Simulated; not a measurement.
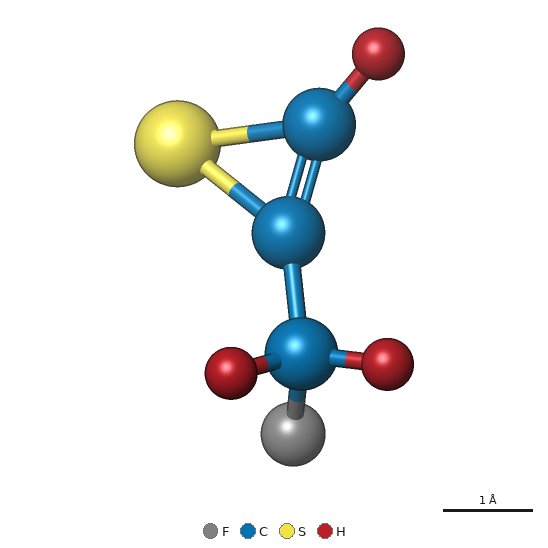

Starting geometry of the run.

Input:

```yaml
crystal:
  periodic: [false, false, false]
  atoms:
    - {symbol: F, position_ang: [-0.194990, 1.657914, 1.248110]}
    - {symbol: C, position_ang: [0.541550, 0.889112, 0.375837]}
    - {symbol: C, position_ang: [-0.249006, -0.228300, -0.139344]}
    - {symbol: C, position_ang: [-0.413570, -1.457216, -0.438893]}
    - {symbol: S, position_ang: [-1.806843, -0.481946, -1.090595]}
    - {symbol: H, position_ang: [1.422649, 0.509253, 0.902117]}
    - {symbol: H, position_ang: [0.857976, 1.528930, -0.455477]}
    - {symbol: H, position_ang: [-0.065767, -2.474846, -0.457556]}
basis:
  gaussian: {orbitals: def2-SVP}
hamiltonian: {xc: {name: revPBE}, dispersion: d3bj}
md: {timestep: 1 fs, n_steps: 30, ensemble: nvt_nose_hoover, temperature: 500, initial_velocities: maxwell_boltzmann, seed: 678}
```

Command:

```sh
dft run in.yaml --threads 2 --pin off --events-out ev --progress --plain --max-ram 4352MiB
```

Result (its end):

```
mean field -16697.31818376 eV, -613.6151254046 hartree, gradient 2.3e-5 eV, S^2 0.000000; 1 other end points of the search recorded, 0 dependent functions left out
the calculation of the forces begins
reference -16697.31821643 eV, -613.6151266050 hartree; 23, 23 occupied and 66, 66 virtual orbitals, 1001 factors
md step    30: t =    30.00 fs  T =   161.0 K  F+E_penalty+E_count = -16697.71766541 eV  E_kin = 0.124833 eV  conserved = -16697.59893126 eV  (29 SCF iters, 3 dispersion substeps)
Total energy: -16697.71769808 eV, -613.6298072848 hartree
Atom 0 at    -0.269564     1.678149     1.218954 Å, force     0.328438    -0.619172    -0.172919 eV/Å
Atom 1 at     0.653723     0.918758     0.457376 Å, force    -1.659649     0.781031    -1.197841 eV/Å
Atom 2 at    -0.085664    -0.270809    -0.202732 Å, force    -0.202975    -0.734000     0.316354 eV/Å
Atom 3 at    -0.434778    -1.529422    -0.476059 Å, force     0.019552     2.643084     0.235490 eV/Å
Atom 4 at    -1.861570    -0.469144    -1.076390 Å, force     1.276617    -0.195862     0.500878 eV/Å
Atom 5 at     1.520086     0.729335     1.096544 Å, force     0.313467    -0.940877     0.322106 eV/Å
Atom 6 at     1.029623     1.654403    -0.316869 Å, force    -0.233386    -0.676802    -0.039375 eV/Å
Atom 7 at    -0.218942    -2.595327    -0.466295 Å, force     0.157937    -0.257404     0.035307 eV/Å
Dipole moment:     0.589745    -0.258730     0.027054 e Å
```

The calculation finished and met its thresholds.

The run behind this (8 atoms in its input) took 35 s (wall time) on 2 threads of Arm Neoverse V2. The host was shared, so the time is rough. The program was a development build.
